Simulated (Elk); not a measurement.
**Single-point calculation of As**

- system: As (2 atoms in the cell)
- method: DFT, PBE, all-electron APW+lo, Dirac cores, scalar-relativistic bands, no spin polarisation (Elk 11.2.3 (patched build))

The structure was built on a prototype by a generator; it need not be a known phase.

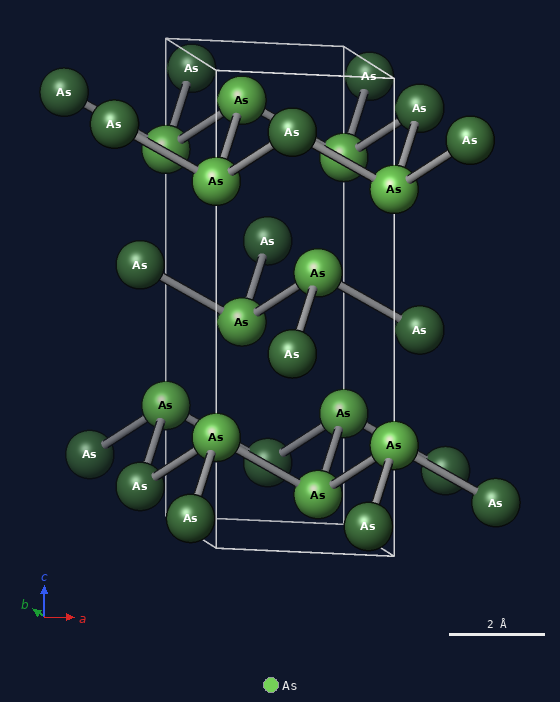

**Figure 1.** The structure as given in the input (ball-and-stick view of the cell 3 times as large as that of the calculation, set on its symmetry axes, seen slightly off an axis; neighbours outside the cell are drawn fainter). Near neighbours in the crystal (not all of them lie inside the picture): As has 3 As at 2.62 Å.

## Input file (elk.in)
```
tasks
  0

xctype
  20

rgkmax
  7.0

gmaxvr
  12.0

lmaxapw
  8

lmaxo
  6

lmaxi
  3

nrmtscf
  1.5

nempty
  5

epspot
  1e-06

epsengy
  1e-05

maxscl
  120

lradstp
  4

swidth
  0.003

sppath
  './'

avec
  3.68268025228 -2.12619643499 6.50606844568
  0.00000000000 4.25239286998 6.50606844568
  -3.68268025228 -2.12619643499 6.50606844568

atoms
  1
  'As.in'
  2
  0.232000000000 0.232000000000 0.232000000000   0.000 0.000 0.000
  0.768000000000 0.768000000000 0.768000000000   0.000 0.000 0.000

ngridk
  8 8 8
```

Launch command:
```bash
OMP_NUM_THREADS=1 elk
```

## Standard output
```
┌─────────────────────────────────┐
│ Elk code version 11.2.3 started │
└─────────────────────────────────┘

Info(readinput): the functional depends on the density's gradient
 twice the muffin-tin radial points are taken where nrmtscf is not given

┌──────────────────┐
│ Current task : 0 │
└──────────────────┘

Warning(gndstate): core states of species 1 leak from the muffin-tin :   0.1711239747E-01

┌──────────────────┐
│ Elk code stopped │
└──────────────────┘
```

## INFO.OUT (set-up, first and last loops)
```
┌─────────────────────────┐
│ Elk code version 11.2.3 │
└─────────────────────────┘

All units are atomic (Hartree, Bohr, etc.)

┌─────────────────────────────────────────────────┐
│ Ground-state run starting from atomic densities │
└─────────────────────────────────────────────────┘

Lattice vectors :
   3.682680252      -2.126196435       6.506068446
   0.000000000       4.252392870       6.506068446
  -3.682680252      -2.126196435       6.506068446

Reciprocal lattice vectors :
  0.8530723382     -0.4925215441      0.3219140899
  0.1224517743E-16  0.9850430882      0.3219140899
 -0.8530723382     -0.4925215441      0.3219140899

Unit cell volume      :    305.6590626
Brillouin zone volume :   0.8115257939

Muffin-tin inner radius fraction :   0.1000000000E-01

Nuclei treated as point charges

Species : 1 (As)
 parameters loaded from : As.in
 name : arsenic
 nuclear charge    :   -33.00000000
 electronic charge :    33.00000000
 atomic mass :    136573.7220
 muffin-tin radius :    2.350000000
 number of radial points in muffin-tin :    749
 inner part over the whole radius :   0.9485367683E-02
 number on inner part of muffin-tin    :    533
 approximate nuclear radius :   0.7712558785E-04
 number of mesh points to nuclear radius :    270
 atomic positions (lattice), magnetic fields (Cartesian) :
  1 :   0.23200000  0.23200000  0.23200000    0.00000000  0.00000000  0.00000000
  2 :  -0.23200000 -0.23200000 -0.23200000    0.00000000  0.00000000  0.00000000

Total number of atoms per unit cell :    2
Total muffin-tin volume :    108.7231914
 ratio of muffin-tin to unit cell volume :   0.3557008598

Spin treatment :
 spin-unpolarised

Number of Bravais lattice symmetries :   12
Number of crystal symmetries         :   12
Crystal has inversion symmetry
Real symmetric eigensolver will be used

k-point grid :      8     8     8
k-point offset :    0.000000000       0.000000000       0.000000000
k-point set is reduced with full crystal symmetry group
Total number of k-points :       65

Muffin-tin radius times maximum |G+k| :    7.000000000
 using average radius
Maximum |G+k| for APW functions       :    2.978723404
Maximum (1/2)|G+k|²                   :    4.436396560
Maximum |G| for potential and density :    12.00000000
Constant for pseudocharge density :    7
 order of it for each species :   14
 order of it for pair densities of each species (exact exchange by exxq0 0: 14) :   10
Radial integration step length :    4

G-vector grid sizes :     30    30    30
Number of G-vectors :     8929

Maximum angular momentum used for
 APW functions            :    8
 outer part of muffin-tin :    6
 inner part of muffin-tin :    3

Total nuclear charge    :   -66.00000000
Total core charge       :    56.00000000
Total valence charge    :    10.00000000
Total excess charge     :    0.000000000
Total electronic charge :    66.00000000

Effective Wigner radius, rₛ :    1.034034218

Number of empty states         :     10
Total number of valence states :     16
Total number of core states    :     56

Third-order local-orbitals added for an l without core states : T
Total number of local-orbitals :     20

Exchange-correlation functional :     20     0     0
 Perdew-Burke-Ernzerhof, Phys. Rev. Lett. 77, 3865 (1996)
 gradient requirement :    1
 generalised gradient approximation (GGA)

Smearing type :    3
 Fermi-Dirac
Smearing width :   0.3000000000E-02
Effective electronic temperature (K) :    947.3250744

Mixing type :    3
 Broyden mixing, J. Phys. A: Math. Gen. 17, L317 (1984)

Kohn-Sham potential initialised from atomic data

┌──────────────────────────────┐
│ Self-consistent loop started │
└──────────────────────────────┘

┌─────────────────┐
│ Loop number : 1 │
└─────────────────┘

Energies :
 Fermi                       :     0.11510153942135
 sum of occupied eigenvalues :     -2617.4662460079
 electron kinetic            :      4623.6057837172
 core electron kinetic       :      4601.3238504547
 Coulomb                     :     -8978.6091501183
 Coulomb potential           :     -7017.2193642258
 nuclear-nuclear             :     -573.85937235875
 electron-nuclear            :     -9803.2340421153
 Hartree                     :      1398.4842643557
 Madelung                    :     -5469.9994680054
 xc potential                :     -223.85266549927
 exchange                    :     -164.41910658217
 correlation                 :     -3.2428356102378
 electron entropic           :    -0.17926645471884E-03
 total energy                :     -4522.6654878600

Charges :
 core                        :    56.00000000
 valence                     :    10.00000000
 interstitial                :    3.667863648
 muffin-tins (core leakage)
  species : 1 (As)
   atom 1                    :    31.16606818     (  0.1775368502E-01)
   atom 2                    :    31.16606818     (  0.1775368502E-01)
 total in muffin-tins        :    62.33213635
 total calculated charge     :    65.96410493
 total charge                :    66.00000000
 error                       :   0.3589507198E-01

┌─────────────────┐
│ Loop number : 2 │
└─────────────────┘

Energies :
 Fermi                       :     0.11600556052986
 sum of occupied eigenvalues :     -2617.4118955193
 electron kinetic            :      4621.0803135257
 core electron kinetic       :      4599.0458004572
 Coulomb                     :     -8978.6106761328
 Coulomb potential           :     -7017.2096834915
 nuclear-nuclear             :     -573.85937235875
 electron-nuclear            :     -9803.2461473702
 Hartree                     :      1398.4948435961
 Madelung                    :     -5470.0058343871
 xc potential                :     -221.28252555352
 exchange                    :     -164.41955029527
 correlation                 :     -3.2428237159160
 electron entropic           :    -0.17919050860721E-03
 total energy                :     -4525.1929158088

Charges :
 core                        :    56.00000000
 valence                     :    10.00000000
 interstitial                :    3.667148084
 muffin-tins (core leakage)
  species : 1 (As)
   atom 1                    :    31.16642596     (  0.1774550492E-01)
   atom 2                    :    31.16642596     (  0.1774550492E-01)
 total in muffin-tins        :    62.33285192
 total calculated charge     :    65.96412136
 total charge                :    66.00000000
 error                       :   0.3587864144E-01

RMS change in Kohn-Sham potential (target) :   0.1492162696     (  0.1000000000E-05)
Absolute change in total energy (target)   :    2.527427949     (  0.1000000000E-04)

[... loops left out ...]

┌──────────────────┐
│ Loop number : 15 │
└──────────────────┘

Energies :
 Fermi                       :     0.22117886031607
 sum of occupied eigenvalues :     -2610.6131134828
 electron kinetic            :      4623.9041120861
 core electron kinetic       :      4600.7719191044
 Coulomb                     :     -8978.4162217546
 Coulomb potential           :     -7016.3423780812
 nuclear-nuclear             :     -573.85937235875
 electron-nuclear            :     -9803.6636522635
 Hartree                     :      1399.1068028677
 Madelung                    :     -5470.2450327140
 xc potential                :     -218.17484748773
 exchange                    :     -164.44034703224
 correlation                 :     -3.2416305761781
 electron entropic           :    -0.17100232857921E-03
 total energy                :     -4522.1942582792

Charges :
 core                        :    56.00000000
 valence                     :    10.00000000
 interstitial                :    3.603846815
 muffin-tins (core leakage)
  species : 1 (As)
   atom 1                    :    31.19807659     (  0.1711239726E-01)
   atom 2                    :    31.19807659     (  0.1711239726E-01)
 total in muffin-tins        :    62.39615319
 total calculated charge     :    65.96540005
 total charge                :    66.00000000
 error                       :   0.3459994540E-01

RMS change in Kohn-Sham potential (target) :   0.4062550295E-08 (  0.1000000000E-05)
Absolute change in total energy (target)   :   0.4873550097E-05 (  0.1000000000E-04)

Convergence targets achieved

┌──────────────────┐
│ Loop number : 16 │
└──────────────────┘

Energies :
 Fermi                       :     0.22117886122889
 sum of occupied eigenvalues :     -2610.6131132732
 electron kinetic            :      4623.9041123731
 core electron kinetic       :      4600.7719195056
 Coulomb                     :     -8978.4162218373
 Coulomb potential           :     -7016.3423782644
 nuclear-nuclear             :     -573.85937235875
 electron-nuclear            :     -9803.6636522397
 Hartree                     :      1399.1068027611
 Madelung                    :     -5470.2450327051
 xc potential                :     -218.17484738195
 exchange                    :     -164.44034702937
 correlation                 :     -3.2416305766001
 electron entropic           :    -0.17100233124014E-03
 total energy                :     -4522.1942580725

Charges :
 core                        :    56.00000000
 valence                     :    10.00000000
 interstitial                :    3.603846836
 muffin-tins (core leakage)
  species : 1 (As)
   atom 1                    :    31.19807658     (  0.1711239747E-01)
   atom 2                    :    31.19807658     (  0.1711239747E-01)
 total in muffin-tins        :    62.39615316
 total calculated charge     :    65.96540005
 total charge                :    66.00000000
 error                       :   0.3459994582E-01

┌──────────────────────────────┐
│ Self-consistent loop stopped │
└──────────────────────────────┘

Warning : core states of species 1 leak from the muffin-tin :   0.1711239747E-01

Wrote STATE.OUT
```

## File EVALCORE.OUT
```
Species :    1 (As), atom :    1
 n =  1, l =  0, k =  1 :   -430.1627484
 n =  2, l =  0, k =  1 :   -54.22650959
 n =  2, l =  1, k =  1 :   -48.40501860
 n =  2, l =  1, k =  2 :   -47.06134482
 n =  3, l =  0, k =  1 :   -6.604716179
 n =  3, l =  1, k =  1 :   -4.649173910
 n =  3, l =  1, k =  2 :   -4.464626477
 n =  3, l =  2, k =  2 :   -1.123143484
 n =  3, l =  2, k =  3 :   -1.096393859

Species :    1 (As), atom :    2
 n =  1, l =  0, k =  1 :   -430.1627484
 n =  2, l =  0, k =  1 :   -54.22650959
 n =  2, l =  1, k =  1 :   -48.40501860
 n =  2, l =  1, k =  2 :   -47.06134482
 n =  3, l =  0, k =  1 :   -6.604716179
 n =  3, l =  1, k =  1 :   -4.649173910
 n =  3, l =  1, k =  2 :   -4.464626477
 n =  3, l =  2, k =  2 :   -1.123143484
 n =  3, l =  2, k =  3 :   -1.096393859
```

## File LINENGY.OUT
```
Species : 1 (As), atom : 1
 APW functions :
  l = 0, energy derivative = 0 :   0.1500000000
  l = 1, energy derivative = 0 :   0.1500000000
  l = 2, energy derivative = 0 :   0.1500000000
  l = 3, energy derivative = 0 :   0.1500000000
  l = 4, energy derivative = 0 :   0.1500000000
  l = 5, energy derivative = 0 :   0.1500000000
  l = 6, energy derivative = 0 :   0.1500000000
  l = 7, energy derivative = 0 :   0.1500000000
  l = 8, energy derivative = 0 :   0.1500000000
 local-orbital functions :
  l.o. = 1, l = 0, energy derivative = 0 :   0.1500000000
  l.o. = 1, l = 0, energy derivative = 1 :   0.1500000000
  l.o. = 2, l = 1, energy derivative = 0 :   0.1500000000
  l.o. = 2, l = 1, energy derivative = 1 :   0.1500000000
  l.o. = 3, l = 2, energy derivative = 0 :   0.1500000000
  l.o. = 3, l = 2, energy derivative = 1 :   0.1500000000
  l.o. = 4, l = 0, energy derivative = 0 :   0.1500000000
  l.o. = 4, l = 0, energy derivative = 0 :   0.4586761501E-01

Species : 1 (As), atom : 2
 APW functions :
  l = 0, energy derivative = 0 :   0.1500000000
  l = 1, energy derivative = 0 :   0.1500000000
  l = 2, energy derivative = 0 :   0.1500000000
  l = 3, energy derivative = 0 :   0.1500000000
  l = 4, energy derivative = 0 :   0.1500000000
  l = 5, energy derivative = 0 :   0.1500000000
  l = 6, energy derivative = 0 :   0.1500000000
  l = 7, energy derivative = 0 :   0.1500000000
  l = 8, energy derivative = 0 :   0.1500000000
 local-orbital functions :
  l.o. = 1, l = 0, energy derivative = 0 :   0.1500000000
  l.o. = 1, l = 0, energy derivative = 1 :   0.1500000000
  l.o. = 2, l = 1, energy derivative = 0 :   0.1500000000
  l.o. = 2, l = 1, energy derivative = 1 :   0.1500000000
  l.o. = 3, l = 2, energy derivative = 0 :   0.1500000000
  l.o. = 3, l = 2, energy derivative = 1 :   0.1500000000
  l.o. = 4, l = 0, energy derivative = 0 :   0.1500000000
  l.o. = 4, l = 0, energy derivative = 0 :   0.4586761501E-01
```

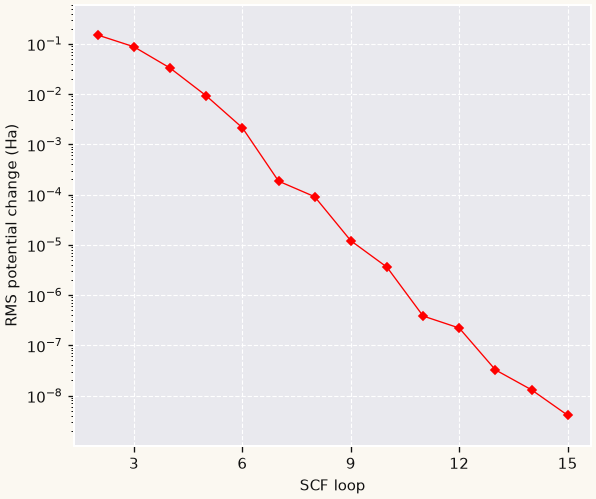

**Figure 2.** Convergence of the self-consistent field: RMS potential change against the SCF loop. The residual falls at every step.

## Summary

| quantity | value |
| --- | --- |
| outcome | converged |
| space group (tolerance 0.01 Å) | R-3m (166) |
| total energy | −4522.194258 hartree |
| Fermi energy | 0.221179 hartree |
| hardware | 1 thread of Intel Xeon (Granite Rapids), 64 GiB of memory available, shared host |
| wall time | 6.2 s |
| peak memory | 0.05 GiB |

## Notes

The program warns: core states of species 1 leak from the muffin-tin.
